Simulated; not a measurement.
# Ta3I: a trial structure relaxed, part 3 of 3

Where does this trial cell of Ta3I go when cell and atoms are let free?

DFT PBE, scalar-relativistic, plane waves, PAW.

### Step 4. Full relaxation

The end of the coarse run is made exact in the group found at a tolerance of 0.06 Å and reduced to its primitive cell.

Input file input.yaml:

```yaml
crystal:
  lattice:
    - [-2.8082709717, 2.8082709717, 2.8082709717]
    - [2.8082709717, -2.8082709717, 2.8082709717]
    - [2.8082709717, 2.8082709717, -2.8082709717]
  atoms:
    - { symbol: Ta, position: [0.0, 0.5, 0.5] }
    - { symbol: Ta, position: [0.5, 0.0, 0.5] }
    - { symbol: Ta, position: [0.5, 0.5, 0.0] }
    - { symbol: I, position: [0.0, 0.0, 0.0] }
basis:
  ecutwfc: 420
kpoints:
  mp_grid: { grid: [12, 12, 12] }
hamiltonian:
  xc: pbe
scf:
  occupations: { method: gaussian, width: 0.1 }
output:
  forces: true
  stress: true
  eigenvalues: true
  write_density: true
  write_potential: true
  elf: true
  volumetric_format: npy
relax:
  adjacent_minimum: "off"
  f_tol: 0.01
  max_steps: 80
  cell: { stress_tol: 0.05 }
```

The run is started by

```sh
$ dft run input.yaml --threads 1 --pin off --max-ram 2048MiB --backend cpu --events-out ev --progress --plain --runs-dir out
```

The log of the run, shortened:

```text
Warning: RAYON_NUM_THREADS=1 ignored (pool sized by the plan → 1); use --threads N
[...]
Pseudopotentials: kind: paw
Pseudopotential: Ta, paw, valence charge 13, recommended cutoff 420 eV (normal), Ta.paw
Pseudopotential: I, paw, valence charge 17, recommended cutoff 420 eV (normal), I.paw
Functional definition: PBE
[...]
Crystal: 4 atoms, lattice volume = 88.588 Å³
[...]
  cell:  # Å, volume = 88.4597 Å³
    - [-2.8069098076250665, 2.8069098076250665, 2.8069098076250665]
    - [2.8069098076250665, -2.8069098076250665, 2.8069098076250665]
    - [2.8069098076250665, 2.8069098076250665, -2.8069098076250665]
  atoms:
    - { symbol: Ta, position: [-3.376878182841304e-36, 0.5, 0.5] }
    - { symbol: Ta, position: [0.5, -4.502504243732497e-36, 0.5] }
    - { symbol: Ta, position: [0.5, 0.5, 2.9266277584842073e-36] }
    - { symbol: I, position: [-6.679998037087957e-48, -2.6884454106103845e-46, -3.1739127451598466e-46] }
```

Run time: 56 s. Hardware: 1 thread of Arm Neoverse V2, shared host; peak memory 0.47 GiB.

The steps of the relaxation:

```csv
step,E - E(step 1) (eV/cell),largest force component (eV/Å),pressure (GPa),volume (Å³)
1,0.0000,0.0000,-0.17,88.59
2,0.0002,0.0000,0.41,88.15
3,-0.0001,0.0000,0.00,88.46
4,-0.0001,0.0000,0.00,88.46
```

Step 1 is the start. Step 4 repeats the geometry before it on a plane-wave basis chosen anew for that cell, so its energy need not be comparable with the rows above. Step 2 was tried and not accepted.

Lengths and angles in the start's conventional setting:

|  | before | after | change |
| --- | --- | --- | --- |
| a (Å) | 5.617 | 5.614 | 0.0 % |
| b (Å) | 5.617 | 5.614 | 0.0 % |
| c (Å) | 5.617 | 5.614 | 0.0 % |
| volume (Å³/atom) | 22.15 | 22.11 | -0.1 % |
| shortest distance (Å) | 2.808 | 2.807 | 0.0 % |
| space group (0.01 Å) | Im-3m | Im-3m | same |

Forces and stress were held to the start's 48 operations: a distortion of lower symmetry was not tested.

The maps below are laid out on this run's own conventional cell (a, b, c = 5.614, 5.614, 5.614 Å).

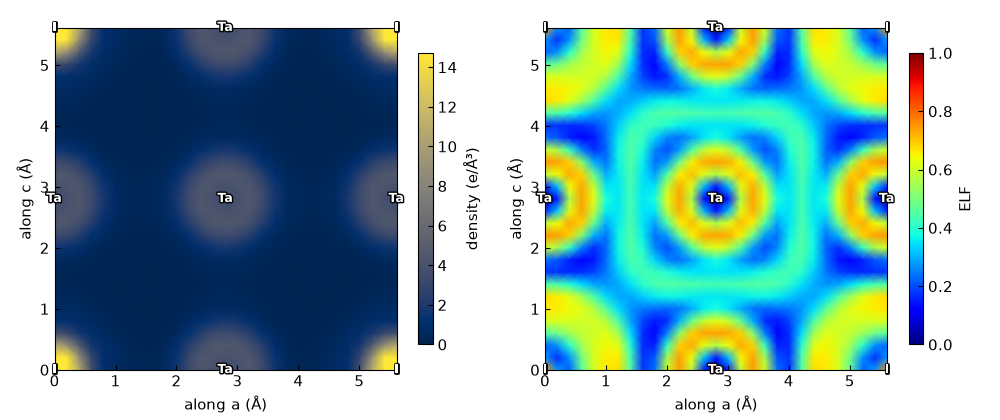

Density (left) and ELF (right) in a lattice plane of the grid's cell (edges 5.61 and 5.61 Å, at 0.000 of the third edge), which holds Ta and I. Only atoms in the plane are labelled; the density scale stops at 14.72 e/Å³. Both are smooth fields of the valence electrons: close to the nuclei they are not physical.

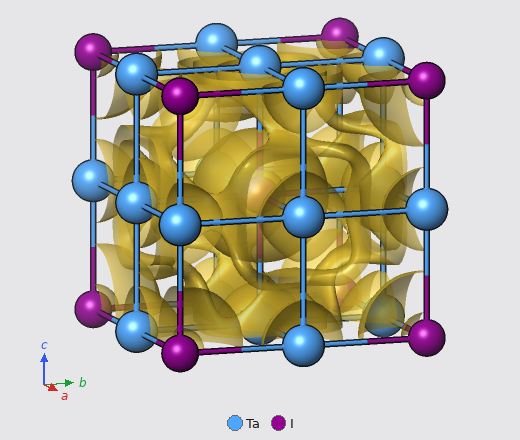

Surface of ELF = 0.40, drawn in one cell.

Outside the cores ELF peaks at 0.67 on the I–Ta line, 1.2 Å from I; 0.45 between the atoms, 1.6 Å from Ta.

### Step 5. Variant: ecutrho_ratio 6, occupations.method tetrahedron_uncorrected, width left out

Input file input.yaml:

```yaml
crystal:
  lattice:
    - [-2.8069098076, 2.8069098076, 2.8069098076]
    - [2.8069098076, -2.8069098076, 2.8069098076]
    - [2.8069098076, 2.8069098076, -2.8069098076]
  atoms:
    - { symbol: Ta, position: [0.0, 0.5, 0.5] }
    - { symbol: Ta, position: [0.5, 0.0, 0.5] }
    - { symbol: Ta, position: [0.5, 0.5, 0.0] }
    - { symbol: I, position: [0.0, 0.0, 0.0] }
basis:
  ecutwfc: 420
  ecutrho_ratio: 6
kpoints:
  mp_grid: { grid: [12, 12, 12] }
hamiltonian:
  xc: pbe
scf:
  occupations: { method: tetrahedron_uncorrected }
output:
  forces: true
  eigenvalues: true
  stress: true
```

The run is started by

```sh
$ dft run input.yaml --threads 1 --pin off --max-ram 2048MiB --backend cpu --events-out ev --progress --plain --runs-dir out
```

The log of the run:

```text
Warning: RAYON_NUM_THREADS=1 ignored (pool sized by the plan → 1); use --threads N
Engine: dft, aarch64-unknown-linux-gnu
Pseudopotentials: kind: paw
Pseudopotential: Ta, paw, valence charge 13, recommended cutoff 420 eV (normal), Ta.paw
Pseudopotential: I, paw, valence charge 17, recommended cutoff 420 eV (normal), I.paw
Functional definition: PBE
  parameter kappa = 0.804
  parameter beta = 0.06672455060314922
  exchange = pbe_x(kappa = kappa, mu = beta*pi^2/3)
  correlation = pbe_c(beta = beta)
Crystal: 4 atoms, lattice volume = 88.460 Å³
Basis set: ecut = 420 eV, 1745 PW (Γ), exchange–correlation on 80×80×80 points (8 copies of the dense FFT grid, shifted against one another)
Bands: 34, of which v1, the nominal top of the filled ones, is band 28 counted from 1 (27 counted from 0)
Symmetry: 48 space group operations
Space group: Im-3m (ITA 229), of the structure as read, at distance tolerance 4.5e-5 Å
k-points: 72 of 1728
Non-local potential: Ta, projectors of the file, l = 0: 3, l = 1: 2, l = 2: 2, l = 3: 1
Non-local potential: I, projectors of the file, l = 0: 2, l = 1: 2, l = 2: 2, l = 3: 2
PAW form: soft (Blöchl's): semilocal exchange-correlation on the pseudo side does not see the compensation charge
PAW one-centre angular grid: Ta, 590 points (default); XC on 64 Gauss nodes
PAW one-centre angular grid: I, 590 points (default); XC on 64 Gauss nodes
Initial density: superposition of atomic densities (neutral atoms: chi_scale 0, normalization atom), corrected by the library's trained network
Initial wavefunctions: pseudopotential atomic-orbital guess
Functional: x = pbe(κ = 0.804, μ = 0.2195149727645171), c = pbe(β = 0.06672455060314922)
SCF iter   1: F=—  HF=-37304.033707 eV  |F-HF|=—  |Δ(HF+E_count)|=         —  Δρ=4.86e-3  dr2=2.46e-2  ethr=1.77e-3  ⟨swp⟩=6.3  Hψ=11036  notcnv=0
preconditioner: auto → Kerker (q_TF=auto, 2.528 Å⁻¹)  [metal: no gap  n_scr=18 (ndim 8)  ℏωp=18.5 eV  f_vac=0.000]
SCF iter   2: F=—  HF=-37304.029057 eV  |F-HF|=—  |Δ(HF+E_count)|=   4.65e-3  Δρ=2.59e-3  dr2=6.83e-3  ethr=4.39e-5  ⟨swp⟩=2.3  Hψ=5201  notcnv=0  defer=59
SCF iter   3: F=—  HF=-37304.027664 eV  |F-HF|=—  |Δ(HF+E_count)|=   1.39e-3  Δρ=5.14e-4  dr2=3.21e-4  ethr=1.22e-5  ⟨swp⟩=2.9  Hψ=3695  notcnv=0  defer=64
SCF iter   4: F=—  HF=-37304.027607 eV  |F-HF|=—  |Δ(HF+E_count)|=   5.74e-5  Δρ=1.56e-4  dr2=2.50e-5  ethr=5.73e-7  ⟨swp⟩=3.0  Hψ=4734  notcnv=0  defer=64
SCF iter   5: F=—  HF=-37304.027605 eV  |F-HF|=—  |Δ(HF+E_count)|=   1.84e-6  Δρ=3.42e-5  dr2=1.06e-6  ethr=4.47e-8  ⟨swp⟩=2.9  Hψ=3738  notcnv=0  defer=64
SCF iter   6: F=-37304.027605 eV  HF=-37304.027605 eV  |F-HF|=1.52e-8  |Δ(HF+E_count)|=   9.54e-8  Δρ=7.94e-6  dr2=5.58e-8  ethr=1.79e-10  ⟨swp⟩=6.9  Hψ=10411  notcnv=0
SCF 1 converged in 6 iterations: F = -37304.027605 eV  dr2 = 5.58e-8
SCF converged after 6 iterations
Free energy (F): -37304.027605 eV
Harris-Foulkes:  -37304.027605 eV  (|F-HF|=1.52e-8)
Internal energy: -37304.027474 eV  (E = F + TS)
E sigma→0 (E₀):  -37304.027605 eV
Entropy (-TS):   -0.000131 eV (-0.033 meV/atom)
Fermi energy:    15.732687 eV
--- Per-component energies (eV) ---
  E_band       = -714.500828
  E_kinetic    = 1285.211200
  E_local      = -3550.747175  (includes V_loc(G=0)·N_el)
  E_nonlocal   = -44.051927
  E_hartree    = 1543.772223
  E_xc         = -780.605152
  E_vxc        = -737.356635  (∫ρ·V_xc dr)
  E_paw        = -30006.269386  (= ΣΔE_a)
  E_vpaw       = -755.100821  (= ΣTr[D̂ρ^β])
  E_aug_tail   = 0.000029  (compensation charges beyond the density's cutoff)
  E_ewald      = -5751.337287
  E_smearing   = -0.000131  (= −TS)
  E_closure    = 0.000000  (closes the sum)
  Σ components = -37304.027605   (vs F -37304.027605, Δ=0.00e0)
--- Forces (eV/Å), atoms counted from 1 ---
  atom   1  Ta     0.00000000    -0.00000000     0.00000000
  atom   2  Ta     0.00000000    -0.00000000    -0.00000000
  atom   3  Ta     0.00000000    -0.00000000    -0.00000000
  atom   4  I     -0.00000000     0.00000000    -0.00000000
  max |Σ_I F_I| component: 4.31e-29 eV/Å
--- Stress (GPa, compression-positive) ---
        0.046716      -0.000000       0.000000
       -0.000000       0.046716       0.000000
        0.000000       0.000000       0.046716
  P = ⅓ Tr σ = 0.0467 GPa (0.467 kbar)
--- Band table (eV; the first three rows and the last of 72) ---
  k-point 0: bands = ["-52.2469", "-52.1529", "-52.1529", "-31.7640", "-31.7640", "-31.7369", "-31.7369", "-31.7369", "-19.0407", "-19.0407", "-19.0407", "-18.9976", "-18.9976", "-18.9976", "-18.1306", "-18.1306", "-18.1306", "-0.1290", "10.5944", "10.7398", "10.7398", "10.7398", "12.2002", "12.2002", "12.2002", "13.3753", "13.3753", "15.7856", "15.7856", "18.0691", "18.0691", "18.0691", "18.1708", "19.7414"]
  k-point 1: bands = ["-52.2454", "-52.1543", "-52.1529", "-31.7641", "-31.7640", "-31.7369", "-31.7368", "-31.7368", "-19.0409", "-19.0267", "-19.0259", "-18.9991", "-18.9975", "-18.9959", "-18.1476", "-18.1466", "-18.1308", "-0.0979", "10.0957", "10.5901", "10.6096", "11.0956", "12.2656", "12.4079", "12.4296", "13.4073", "13.4572", "15.8354", "16.0383", "17.8854", "17.8948", "18.0344", "18.2368", "19.1693"]
  k-point 2: bands = ["-52.2412", "-52.1584", "-52.1530", "-31.7644", "-31.7641", "-31.7369", "-31.7368", "-31.7368", "-19.0415", "-19.0053", "-18.9971", "-18.9940", "-18.9832", "-18.9795", "-18.1970", "-18.1935", "-18.1312", "-0.0112", "9.4821", "10.2355", "10.3508", "11.4504", "12.4597", "12.8962", "12.9296", "13.5136", "13.6846", "15.9400", "16.7060", "17.3794", "17.5042", "17.9037", "18.3211", "18.5712"]
  k-point 71: bands = ["-52.2147", "-52.2147", "-52.1231", "-31.7640", "-31.7640", "-31.7368", "-31.7368", "-31.7368", "-19.1141", "-19.1141", "-19.1141", "-18.9282", "-18.9282", "-18.9282", "-18.1318", "-18.1318", "-18.1318", "0.1103", "9.8875", "9.8875", "9.8875", "11.9013", "11.9013", "13.7569", "13.7569", "13.7569", "13.9510", "15.6111", "15.6111", "17.3763", "17.3763", "17.3763", "18.3768", "19.2399"]
```

Wall time 11 s (1 thread of Arm Neoverse V2, shared host); peak memory 0.47 GiB.

```csv
run,ending,energy change,pressure (GPa),gap (eV),force (eV/Å),cycles,time
step 4,converged,0,0.0,0.00,0.00,-,56 s
variant,converged,+12.4 meV/atom (σ→0),0.0,0.00,0.00,6,11 s
```

Changing the numerical grids and smearing moves the energy by +12.4 meV/atom (σ→0 values).

### Step 6. Results

This closing draws on all 3 parts. Changes of volume or cell count from the first structure of part 1.

| quantity | value |
| --- | --- |
| symmetry at the end (tolerance 0.05 Å) | space group Im-3m (No. 229) |
| conventional cell | a = 5.614 Å, b = 5.614 Å, c = 5.614 Å, α = 90.00°, β = 90.00°, γ = 90.00° |
| volume | 22.11 Å³/atom |
| energy over the elements | +1.40 eV/atom |
| gap on the mesh | none (metal) |

In words: The space group Im-3m (No. 229) is kept, and the volume per atom shrinks by 22.6 % from the first guess. With a positive formation energy it can't be a ground state. No finished test with a distortion of lower symmetry is shown, so the end may be a saddle point. Spin-orbit coupling is left out for I, Ta.
